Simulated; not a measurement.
# CH₃FS with the probe Na+: a probe moved round a molecule

How does the energy of CH₃FS (SMILES FCS) with the probe Na+ change over two coordinates at once? A grid of runs gives the map.

Method: RKS PBE-D4/def2-SVP; program: unnamed code.

### Step 1. Starting geometry

SMILES `FCS`, 6 atoms, charge 0, spin multiplicity 1.

Atoms are counted from 1 here; the program's logs count them from 0.

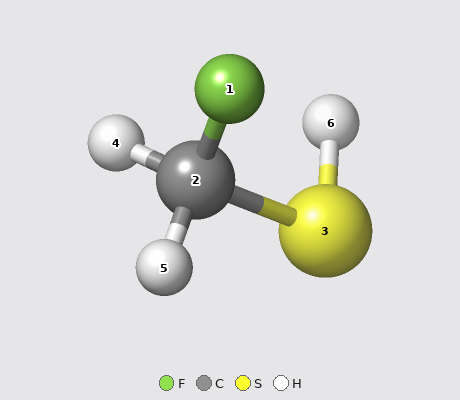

As it starts; fluorine green, carbon grey, sulfur yellow, hydrogen white; atoms are numbered from 1 in the order of the file.

Geometry (Å):

```xyz
6

F     0.6699    0.1061   -1.3909
C    -0.0085   -0.3933   -0.3023
S    -0.8110    0.8831    0.7116
H     0.6947   -0.9853    0.3200
H    -0.8379   -1.0492   -0.6455
H     0.3348    1.3745    1.2609
```

This geometry comes from a loose relaxation at PBE in a small basis, which is not shown.

### Step 2. Relaxing the molecule

Input file input.yaml:

```yaml
crystal:
  periodic: [false, false, false]
  atoms:
    - { symbol: F, position_ang: [0.669936, 0.106126, -1.390859] }
    - { symbol: C, position_ang: [-0.008535, -0.393344, -0.302316] }
    - { symbol: S, position_ang: [-0.811017, 0.883148, 0.711645] }
    - { symbol: H, position_ang: [0.694694, -0.985277, 0.319967] }
    - { symbol: H, position_ang: [-0.837902, -1.049151, -0.645469] }
    - { symbol: H, position_ang: [0.334822, 1.374498, 1.260931] }
basis:
  gaussian: { orbitals: def2-SVP }
hamiltonian:
  xc: pbe
  dispersion: d4
output:
  forces: true
relax:
  f_tol: 0.003
  max_steps: 120
```

Run with:

```bash
dft run input.yaml --threads 1 --pin off --max-ram 2560MiB --backend cpu --events-out ev --progress --plain --runs-dir out
```

The log of the run, shortened:

```text
Warning: RAYON_NUM_THREADS=1 ignored (pool sized by the plan → 1); use --threads N
[...]
Functional definition: PBE
[...]
685 factors; their error is unknown
[...]
mean field -14622.70360554 eV, -537.3744458792 hartree, gradient 2.1e-5 eV, S^2 0.000000; 0 other end points of the search recorded, 0 dependent functions left out
[...]
reference -14622.70362708 eV, -537.3744466708 hartree; 17, 17 occupied and 44, 44 virtual orbitals, 685 factors
relax step   1: F+E_penalty+E_count = -14622.78182697 eV  Δ(F+E_penalty+E_count) = +0.000e0 eV  max|allowed force component| = 2.029e-2 eV/Å  Δτ_max = 0.0000 Å  (24 SCF iters, accepted)
[...]
relax step   2: F+E_penalty+E_count = -14622.78189191 eV  Δ(F+E_penalty+E_count) = -6.494e-5 eV  max|allowed force component| = 6.111e-3 eV/Å  Δτ_max = 0.0033 Å  (21 SCF iters, accepted)
[...]
relax step   3: F+E_penalty+E_count = -14622.78190001 eV  Δ(F+E_penalty+E_count) = -8.102e-6 eV  max|allowed force component| = 2.663e-3 eV/Å  Δτ_max = 0.0023 Å  (21 SCF iters, accepted)
685 factors; their error is unknown
[...]
mean field -14622.70368653 eV, -537.3744488554 hartree, gradient 1.2e-5 eV, S^2 0.000000; 1 other end points of the search recorded, 0 dependent functions left out
[...]
reference -14622.70370808 eV, -537.3744496475 hartree; 17, 17 occupied and 44, 44 virtual orbitals, 685 factors
Total energy: -14622.78192156 eV, -537.3773239399 hartree
Atom 0 at     0.668254     0.104680    -1.393251 Å, force    -0.000318    -0.000155    -0.000521 eV/Å
Atom 1 at    -0.008229    -0.393115    -0.302545 Å, force     0.001347    -0.002663    -0.001337 eV/Å
Atom 2 at    -0.810791     0.886985     0.708470 Å, force    -0.000515     0.001349     0.001481 eV/Å
Atom 3 at     0.696248    -0.985000     0.319422 Å, force    -0.000763     0.001039     0.000389 eV/Å
Atom 4 at    -0.837372    -1.050368    -0.644299 Å, force     0.000496     0.000699    -0.000056 eV/Å
Atom 5 at     0.333889     1.372819     1.266101 Å, force    -0.000247    -0.000269     0.000043 eV/Å
Dipole moment:     0.089807    -0.198504     0.218558 e Å
```

Run time: 12 s. Hardware: 1 thread of Intel Xeon at 2.50GHz (Skylake/Cascade Lake), shared host; peak memory 0.13 GiB.

Step by step:

| step | energy from step 1 (eV) | largest force component (eV/Å) |
| --- | --- | --- |
| 1 | 0.0000 | 0.0203 |
| 2 | -0.0001 | 0.0061 |
| 3 | -0.0001 | 0.0027 |

Distances of close pairs at the start and the end, largest changes first:

| bond | before (Å) | after (Å) | change (Å) |
| --- | --- | --- | --- |
| C2–S3 | 1.817 | 1.818 | +0.001 |
| C2–H4 | 1.110 | 1.111 | +0.001 |
| S3–H6 | 1.362 | 1.363 | +0.000 |
| C2–H5 | 1.112 | 1.112 | +0.000 |
| F1–C2 | 1.376 | 1.377 | +0.000 |

### Step 3. Plan of the scan

The probe is moved over the molecule's main plane (x and y are the axes of that plane, centred on the molecule).

First coordinate, x of the probe's Na atom: 11 values from −4.65 Å. Second coordinate, y of the probe's Na atom: 11 values from −4.65 Å.

Nothing else is relaxed (molecule and probe rigid). Energies count from molecule and probe far apart, each relaxed in its own basis (no counterpoise correction). Points are written as (first, second).

The probe Na+ moves over a plane: the molecule's main plane. The molecule is turned into the frame of its main axes, as the inputs below show.

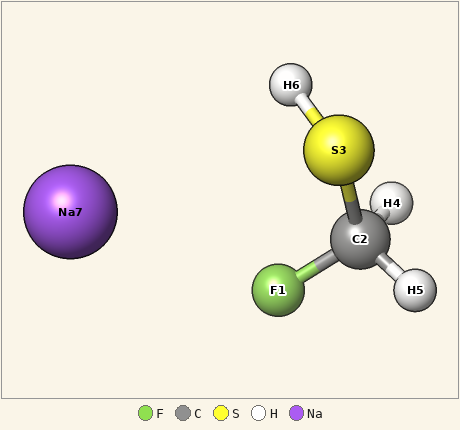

The geometry at (0.00 Å, −3.72 Å).

Below, 3 of the grid's runs; all are launched alike.

### Step 4. Point (−0.93 Å, −2.79 Å)

Input file input.yaml:

```yaml
crystal:
  periodic: [false, false, false]
  atoms:
    - { symbol: F, position_ang: [-1.241027, -0.342783, 0.0] }
    - { symbol: C, position_ang: [-0.201401, 0.559573, 1.0e-06] }
    - { symbol: S, position_ang: [1.442428, -0.21679, -1.0e-06] }
    - { symbol: H, position_ang: [-0.30663, 1.230985, 0.878404] }
    - { symbol: H, position_ang: [-0.232154, 1.166094, -0.931365] }
    - { symbol: H, position_ang: [1.409331, -0.630799, 1.297991] }
    - { symbol: Na, position_ang: [-0.93, -2.79, 0.0] }
total_charge: 1
basis:
  gaussian: { orbitals: def2-SVP }
hamiltonian:
  xc: pbe
  dispersion: d4
output:
  forces: true
```

Run with:

```bash
dft run input.yaml --threads 1 --pin off --max-ram 2560MiB --backend cpu --events-out ev --progress --plain --runs-dir out
```

The log of the run, shortened:

```text
Warning: RAYON_NUM_THREADS=1 ignored (pool sized by the plan → 1); use --threads N
[...]
[... 1 set-up line as earlier in the session ...]
[...]
860 factors; their error is unknown
[...]
mean field -19029.45226614 eV, -699.3194721545 hartree, gradient 2.0e-5 eV, S^2 0.000000; 0 other end points of the search recorded, 0 dependent functions left out
[...]
reference -19029.45232024 eV, -699.3194741429 hartree; 22, 22 occupied and 54, 54 virtual orbitals, 860 factors
Total energy: -19029.56286498 eV, -699.3235365871 hartree
Atom 0 at    -1.241027    -0.342783     0.000000 Å, force    -0.729918    -1.047126     0.002940 eV/Å
Atom 1 at    -0.201401     0.559573     0.000001 Å, force     1.038086     1.120854     0.011631 eV/Å
Atom 2 at     1.442428    -0.216790    -0.000001 Å, force    -0.284461    -0.395989    -0.090294 eV/Å
Atom 3 at    -0.306630     1.230985     0.878404 Å, force    -0.087986    -0.102004    -0.041968 eV/Å
Atom 4 at    -0.232154     1.166094    -0.931365 Å, force    -0.107813    -0.089181     0.050877 eV/Å
Atom 5 at     1.409331    -0.630799     1.297991 Å, force     0.106351     0.141563     0.153242 eV/Å
Atom 6 at    -0.930000    -2.790000     0.000000 Å, force     0.065741     0.371884    -0.086428 eV/Å
Dipole moment:    -0.679294    -1.392181     0.176239 e Å
```

Run time: 5.4 s. Hardware: 1 thread of Intel Xeon at 2.50GHz (Skylake/Cascade Lake), shared host; peak memory 0.12 GiB.

Energy on the map's scale: −107 kJ/mol.

### Step 5. Point (0.00 Å, −3.72 Å)

Edit input.yaml of step 4 so:

```diff
@@ -9,3 +9,3 @@
     - { symbol: H, position_ang: [1.409331, -0.630799, 1.297991] }
-    - { symbol: Na, position_ang: [-0.93, -2.79, 0.0] }
+    - { symbol: Na, position_ang: [0.0, -3.72, 0.0] }
 total_charge: 1
```

Run with:

```bash
dft run input.yaml --threads 1 --pin off --max-ram 2560MiB --backend cpu --events-out ev --progress --plain --runs-dir out
```

The log of the run, shortened:

```text
Warning: RAYON_NUM_THREADS=1 ignored (pool sized by the plan → 1); use --threads N
[...]
[... 1 set-up line as earlier in the session ...]
[...]
860 factors; their error is unknown
[...]
mean field -19029.05361988 eV, -699.3048221749 hartree, gradient 4.9e-5 eV, S^2 0.000000; 0 other end points of the search recorded, 0 dependent functions left out
[...]
reference -19029.05367825 eV, -699.3048243197 hartree; 22, 22 occupied and 54, 54 virtual orbitals, 860 factors
Total energy: -19029.20751209 eV, -699.3104776092 hartree
Atom 0 at    -1.241027    -0.342783     0.000000 Å, force    -0.083831    -0.440315     0.014537 eV/Å
Atom 1 at    -0.201401     0.559573     0.000001 Å, force     0.020670     0.420203    -0.061487 eV/Å
Atom 2 at     1.442428    -0.216790    -0.000001 Å, force    -0.073069    -0.500099    -0.021826 eV/Å
Atom 3 at    -0.306630     1.230985     0.878404 Å, force     0.039344    -0.054205    -0.018046 eV/Å
Atom 4 at    -0.232154     1.166094    -0.931365 Å, force    -0.011723    -0.043828     0.024109 eV/Å
Atom 5 at     1.409331    -0.630799     1.297991 Å, force     0.089526     0.139209     0.141121 eV/Å
Atom 6 at     0.000000    -3.720000     0.000000 Å, force     0.019083     0.479036    -0.078408 eV/Å
Dipole moment:    -0.154451    -2.111154     0.168702 e Å
```

It took 4.5 s on 1 thread of Intel Xeon at 2.50GHz (Skylake/Cascade Lake), shared host; peak memory 0.12 GiB.

Energy on the map's scale: −73 kJ/mol.

### Step 6. Point (3.72 Å, 1.86 Å)

Edit input.yaml of step 5 so:

```diff
@@ -9,3 +9,3 @@
     - { symbol: H, position_ang: [1.409331, -0.630799, 1.297991] }
-    - { symbol: Na, position_ang: [0.0, -3.72, 0.0] }
+    - { symbol: Na, position_ang: [3.72, 1.86, 0.0] }
 total_charge: 1
```

Run with:

```bash
dft run input.yaml --threads 1 --pin off --max-ram 2560MiB --backend cpu --events-out ev --progress --plain --runs-dir out
```

The log of the run, shortened:

```text
Warning: RAYON_NUM_THREADS=1 ignored (pool sized by the plan → 1); use --threads N
[...]
[... 1 set-up line as earlier in the session ...]
[...]
860 factors; their error is unknown
[...]
mean field -19029.03857822 eV, -699.3042694038 hartree, gradient 5.3e-5 eV, S^2 0.000000; 0 other end points of the search recorded, 0 dependent functions left out
[...]
reference -19029.03863668 eV, -699.3042715525 hartree; 22, 22 occupied and 54, 54 virtual orbitals, 860 factors
Total energy: -19029.15464985 eV, -699.3085349577 hartree
Atom 0 at    -1.241027    -0.342783     0.000000 Å, force     0.780339     0.284466    -0.001074 eV/Å
Atom 1 at    -0.201401     0.559573     0.000001 Å, force    -1.098643     0.206262    -0.085885 eV/Å
Atom 2 at     1.442428    -0.216790    -0.000001 Å, force     0.334060    -0.205314     0.047135 eV/Å
Atom 3 at    -0.306630     1.230985     0.878404 Å, force     0.033178    -0.052733     0.013833 eV/Å
Atom 4 at    -0.232154     1.166094    -0.931365 Å, force    -0.005287    -0.033321    -0.026699 eV/Å
Atom 5 at     1.409331    -0.630799     1.297991 Å, force     0.104662    -0.063428     0.049624 eV/Å
Atom 6 at     3.720000     1.860000     0.000000 Å, force    -0.148309    -0.135932     0.003066 eV/Å
Dipole moment:     2.146142     1.448876     0.168309 e Å
```

Run time: 5.8 s. Hardware: 1 thread of Intel Xeon at 2.50GHz (Skylake/Cascade Lake), shared host; peak memory 0.12 GiB.

That is −68 kJ/mol from the zero.

### Step 7. All points together

92 points were computed, and 29 have no value (skipped by design, atoms too close, or no result). Energies in kJ/mol, from molecule and probe far apart, each relaxed in its own basis (no counterpoise correction):

```tsv
y of the probe's Na atom (Å) ↓, x of the probe's Na atom (Å) →	−4.65	−3.72	−2.79	−1.86	−0.93	0.00	0.93	1.86	2.79	3.72	4.65
4.65	2	3	4	4	4	2	−1	−5	−7	−6	−3
3.72	0	−1	−2	−4	−5	−9	−18	−26	−27	−21	−12
2.79	−6	−12	−19	−11	31	47	−14	−46	−57	−45	−27
1.86	−17	−33	−42	27	–	–	–	–	−53	−68	−44
0.93	−30	−59	−52	–	–	–	–	–	–	−63	−54
0.00	−40	−76	–	–	–	–	–	–	–	−23	−53
−0.93	−41	−80	–	–	–	–	–	–	–	−33	−45
−1.86	−34	−66	−99	–	–	5	–	–	–	−50	−34
−2.79	−25	−44	−72	−95	−107	−107	−86	−69	−60	−44	−24
−3.72	−17	−26	−40	−55	−67	−73	−70	−60	−44	−28	−15
−4.65	−12	−17	−22	−28	−34	−37	−37	−32	−24	−16	−9
```

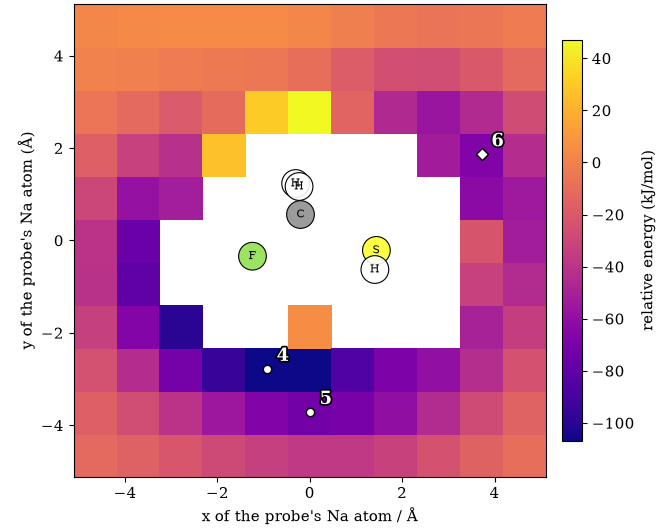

The map; numbers mark the steps of this session that print a point's run. The picture shows one coloured cell a grid point, labelled circles for the molecule's atoms, projected on the plane, blanks where no value was computed.

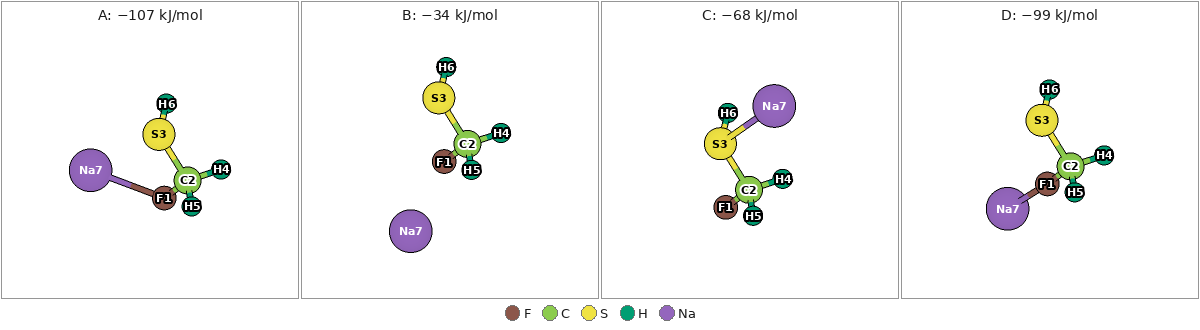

Structures on the grid, at one scale: A at (−0.93 Å, −2.79 Å); B at (−4.65 Å, −1.86 Å); C at (3.72 Å, 1.86 Å); D at (−2.79 Å, −1.86 Å).

On the same grid, largest force on an atom (eV/Å):

| y of the probe's Na atom (Å) ↓, x of the probe's Na atom (Å) → | −4.65 | −3.72 | −2.79 | −1.86 | −0.93 | 0.00 | 0.93 | 1.86 | 2.79 | 3.72 | 4.65 |
| --- | --- | --- | --- | --- | --- | --- | --- | --- | --- | --- | --- |
| 4.65 | 0.25 | 0.27 | 0.29 | 0.35 | 0.42 | 0.45 | 0.46 | 0.47 | 0.45 | 0.41 | 0.35 |
| 3.72 | 0.35 | 0.38 | 0.41 | 0.49 | 0.63 | 0.71 | 0.68 | 0.70 | 0.68 | 0.60 | 0.48 |
| 2.79 | 0.52 | 0.65 | 0.69 | 0.76 | 1.57 | 2.39 | 1.27 | 1.03 | 0.98 | 0.84 | 0.65 |
| 1.86 | 0.79 | 1.15 | 1.46 | 3.01 | – | – | – | – | 1.34 | 1.12 | 0.85 |
| 0.93 | 1.10 | 1.77 | 2.65 | – | – | – | – | – | – | 1.38 | 1.02 |
| 0.00 | 1.29 | 2.20 | – | – | – | – | – | – | – | 2.26 | 1.11 |
| −0.93 | 1.26 | 2.15 | – | – | – | – | – | – | – | 1.48 | 1.07 |
| −1.86 | 1.06 | 1.70 | 2.55 | – | – | 5.04 | – | – | – | 1.33 | 0.94 |
| −2.79 | 0.81 | 1.18 | 1.60 | 1.81 | 1.53 | 0.90 | 0.70 | 1.12 | 1.25 | 1.04 | 0.75 |
| −3.72 | 0.60 | 0.77 | 0.94 | 0.99 | 0.79 | 0.51 | 0.55 | 0.77 | 0.83 | 0.71 | 0.53 |
| −4.65 | 0.44 | 0.52 | 0.57 | 0.55 | 0.44 | 0.35 | 0.38 | 0.45 | 0.48 | 0.44 | 0.36 |

### Step 8. Results

| quantity | value |
| --- | --- |
| lowest point | (−0.93 Å, −2.79 Å) [nearest 1 F at 2.47 Å], −107 kJ/mol |
| highest computed point (blank points may lie higher) | (0.00 Å, 2.79 Å), 154 kJ/mol above the lowest |
| largest force on an atom (eV/Å) | 0.25 at (−4.65 Å, 4.65 Å) to 5.04 at (0.00 Å, −1.86 Å); 1.53 at the lowest point |
| time for the whole task | 12 min on 1 thread, shared host |

In words: The lowest computed point is at (−0.93 Å, −2.79 Å) [nearest 1 F at 2.47 Å], −107 kJ/mol from molecule and probe far apart, each relaxed in its own basis (no counterpoise correction). The grid is coarse, so the lowest point of the scanned range may lie between grid points; coordinates that were held can hide deeper minima. The highest computed point, (0.00 Å, 2.79 Å) [nearest 2 H at 1.85 Å], lies 154 kJ/mol above the lowest. Between some neighbouring points the energy changes steeply, from close contacts of the rigid frames or a change of state; the map doesn't tell which. No counterpoise correction was made, so wells between separate parts tend to come out somewhat too deep.
